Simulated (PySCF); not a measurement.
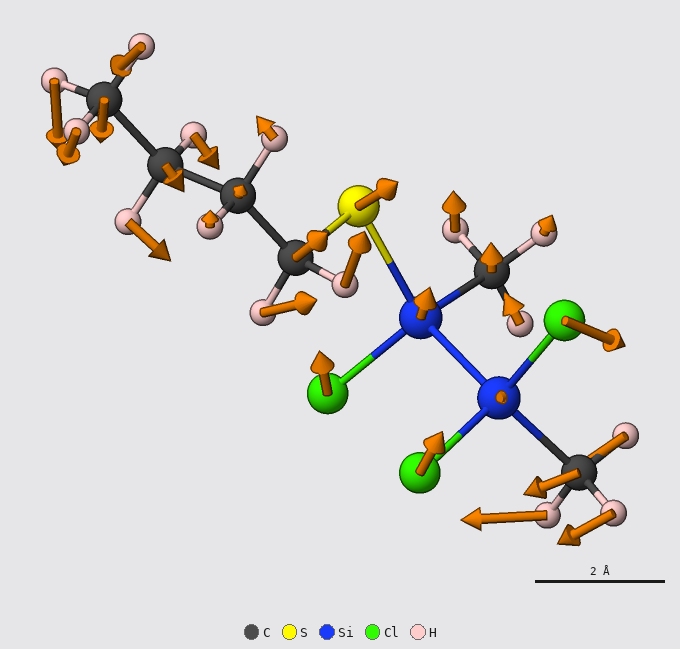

This is a relaxation of C6H15Cl3SSi2. The starting structure is drawn; orange arrows show the displacements, at their true length. The two geometries are superimposed by the best rigid fit.

Style: ball-and-stick. Shown from a free direction.

The start comes from GFN2-xTB. Its atoms were then displaced at random by about 0.01 Å.

Computed with PBE0-D3(BJ)/def2-SVP geometry optimisation, gas phase (PySCF). 

### What happened in the run?

An H atom moves most after the best rigid fit: 1.42 Å. By element the largest moves are H 1.42 Å, Cl 1.36 Å, S 1.05 Å, C 0.99 Å, Si 0.61 Å. Some distances before and after: Cl–Si 2.021 → 2.076 Å, C–C 1.468 → 1.519 Å, Cl–Si 2.049 → 2.098 Å, C–Si 1.908 → 1.860 Å. Among the angles between lasting bonds that change: Cl–Si–Si 109.7° → 102.8°, H–C–H 112.2° → 107.5°, Si–Si–Cl 111.3° → 107.5°. Among other motions, groups turn about C–S by about 45°, Si–Si by about 25°. The energy falls by 0.409 eV in 21 geometry steps. Cost: 6.8 min on 2 threads of AMD EPYC 9R45 96-Core Processor, with other jobs on the host.
